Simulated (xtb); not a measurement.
# C3H3FOSe (SMILES FC1=COC[Se]1): GFN1-xTB

Aim: the vertical singlet–triplet gap of C3H3FOSe at GFN1-xTB, from 2 runs. 

The calculation is run with xtb 6.7.1.

15 further runs of the same task are left out: 15 set aside as unsound or not needed.

## 1. Starting point

C3H3FOSe has 9 atoms, charge 0, and is taken as a singlet. As SMILES, `FC1=COC[Se]1`. Geometry: a GFN2-xTB relaxation, a rough one for these elements and not checked as a minimum.

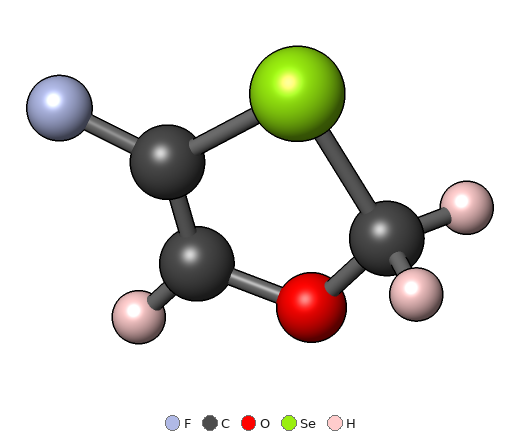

The structure, seen from a chosen angle (fluorine light blue, carbon dark grey, oxygen red, selenium green, hydrogen pink).

## 2. Energy and gradient at GFN1-xTB

File input.xyz:

```xyz
9

F      2.40191000     1.04402000     0.36516000
C      1.17711000     0.55103000     0.20420000
C      0.87688000    -0.60562000    -0.37484000
O     -0.42656000    -0.97095000    -0.45943000
C     -1.33006000    -0.03612000     0.07450000
Se    -0.34603000     1.52648000     0.83386000
H      1.56884000    -1.31449000    -0.79525000
H     -2.00344000     0.31598000    -0.71661000
H     -1.91865000    -0.51033000     0.86840000
```

Started as:

```sh
$ xtb input.xyz --gfn 1 --grad > run.log 2> xtb.err
```

Output:

```text
* xtb version 6.7.1
[...]
          :  # basis functions                  36          :
[...]
          :  # electrons                        34          :
[...]
          :  Hamiltonian                  GFN1-xTB          :
[...]
          :  net charge                          0          :
          :  unpaired electrons                  0          :
[...]
   *** convergence criteria satisfied after 10 iterations ***
[...]
         ::                     SUMMARY                     ::
         :::::::::::::::::::::::::::::::::::::::::::::::::::::
         :: total energy             -21.112583248451 Eh    ::
         :: gradient norm              0.026233890167 Eh/a0 ::
         :: HOMO-LUMO gap              3.604542844720 eV    ::
         ::.................................................::
         :: SCC energy               -21.246914644345 Eh    ::
         :: -> electrostatic           0.047199682828 Eh    ::
         :: repulsion energy           0.137597514068 Eh    ::
         :: dispersion energy         -0.003266118174 Eh    ::
         :: halogen bond corr.         0.000000000000 Eh    ::
         :: add. restraining           0.000000000000 Eh    ::
         :: total charge               0.000000000000 e     ::
         :::::::::::::::::::::::::::::::::::::::::::::::::::::
[...]
        17        2.0000           -0.3801179             -10.3435 (HOMO)
        18                         -0.2476534              -6.7390 (LUMO)
[...]
     #   Z sym  total        # sym  WBO       # sym  WBO       # sym  WBO
 ---------------------------------------------------------------------------
     1   9 F    1.087 --     2 C    0.962
     2   6 C    3.832 --     3 C    1.778     6 Se   0.978     1 F    0.962
                             4 O    0.102
     3   6 C    3.899 --     2 C    1.778     4 O    1.015     7 H    0.956
     4   8 O    2.154 --     3 C    1.015     5 C    0.957     2 C    0.102
     5   6 C    3.906 --     9 H    0.987     8 H    0.987     4 O    0.957
                             6 Se   0.942
     6  34 Se   2.070 --     2 C    0.978     5 C    0.942
     7   1 H    1.003 --     3 C    0.956
     8   1 H    1.024 --     5 C    0.987
     9   1 H    1.024 --     5 C    0.987
 ---------------------------------------------------------------------------
[...]
          | TOTAL ENERGY              -21.112583248451 Eh   |
          | GRADIENT NORM               0.026233890167 Eh/α |
          | HOMO-LUMO GAP               3.604542844720 eV   |
           -------------------------------------------------
[...]
```

Standard error:

```text
normal termination of xtb
```

Run time: 0.021 s. Hardware: 1 thread of AMD EPYC 9R45 (Zen 5), shared host.

## 3. The triplet, same level

File in.coord:

```
$coord angs
     2.4019100     1.0440200     0.3651600  F
     1.1771100     0.5510300     0.2042000  C
     0.8768800    -0.6056200    -0.3748400  C
    -0.4265600    -0.9709500    -0.4594300  O
    -1.3300600    -0.0361200     0.0745000  C
    -0.3460300     1.5264800     0.8338600  Se
     1.5688400    -1.3144900    -0.7952500  H
    -2.0034400     0.3159800    -0.7166100  H
    -1.9186500    -0.5103300     0.8684000  H
$end
```

Started as:

```sh
$ xtb in.coord --json --gfn 1 -u 2 --grad > in.out 2> xtb.err
```

Output:

```text
* xtb version 6.7.1
[...]
          :  # basis functions                  36          :
[...]
          :  # electrons                        34          :
[...]
          :  Hamiltonian                  GFN1-xTB          :
[...]
          :  net charge                          0          :
          :  unpaired electrons                  2          :
[...]
   *** convergence criteria satisfied after 18 iterations ***
[...]
         ::                     SUMMARY                     ::
         :::::::::::::::::::::::::::::::::::::::::::::::::::::
         :: total energy             -20.976018606781 Eh    ::
         :: gradient norm              0.071092399362 Eh/a0 ::
         :: HOMO-LUMO gap              0.116659090372 eV    ::
         ::.................................................::
         :: SCC energy               -21.110350002675 Eh    ::
         :: -> electrostatic           0.041905878458 Eh    ::
         :: repulsion energy           0.137597514068 Eh    ::
         :: dispersion energy         -0.003266118174 Eh    ::
         :: halogen bond corr.         0.000000000000 Eh    ::
         :: add. restraining           0.000000000000 Eh    ::
         :: total charge               0.000000000000 e     ::
         :::::::::::::::::::::::::::::::::::::::::::::::::::::
[...]
        18        0.9052           -0.2380770              -6.4784 (HOMO)
        19        0.0948           -0.2337898              -6.3617 (LUMO)
[...]
     #   Z sym  total        # sym  WBO       # sym  WBO       # sym  WBO
 ---------------------------------------------------------------------------
     1   9 F    1.096 --     2 C    0.971
     2   6 C    3.725 --     3 C    1.533     6 Se   1.110     1 F    0.971
     3   6 C    3.791 --     2 C    1.533     4 O    1.101     7 H    0.957
                             6 Se   0.102
     4   8 O    2.223 --     3 C    1.101     5 C    0.937
     5   6 C    3.790 --     9 H    0.958     8 H    0.957     4 O    0.937
                             6 Se   0.856
     6  34 Se   2.302 --     2 C    1.110     5 C    0.856     3 C    0.102
     7   1 H    1.004 --     3 C    0.957
     8   1 H    1.027 --     5 C    0.957
     9   1 H    1.028 --     5 C    0.958
 ---------------------------------------------------------------------------
[...]
          | TOTAL ENERGY              -20.976018606781 Eh   |
          | GRADIENT NORM               0.071092399362 Eh/α |
          | HOMO-LUMO GAP               0.116659090372 eV   |
           -------------------------------------------------
[...]
```

Standard error:

```text
normal termination of xtb
```

It took 0.029 s on 1 thread of AMD EPYC 9R45 (Zen 5), shared host.

## 4. Results

Level: GFN1-xTB.

| quantity | value |
| --- | --- |
| singlet: total energy | -21.11258 Eh |
| singlet: dipole moment | 1.62 D |
| singlet: HOMO energy | -10.34 eV |
| singlet: LUMO energy | -6.74 eV |
| singlet: HOMO–LUMO gap | 3.60 eV |
| singlet: dispersion energy | -8.58 kJ/mol |
| singlet: largest force on an atom | 0.750 eV/Å |
| triplet: total energy | -20.97602 Eh |
| triplet: dipole moment | 1.73 D |
| triplet: HOMO energy (partly filled) | -6.48 eV |
| triplet: LUMO energy | -6.36 eV |
| triplet: dispersion energy | -8.58 kJ/mol |
| triplet: largest force on an atom | 2.331 eV/Å |
| vertical energy of the triplet above the singlet | 3.716 eV |

In words: The method runs without spin polarisation, so open shells lack the exchange term that lowers high spin: such gaps come out too high and can have the wrong sign. The largest force (singlet) is 0.75 eV/Å: the shape isn't a stationary point for this species at this level. At this shape the triplet lies 3.72 eV (86 kcal/mol) above the singlet.
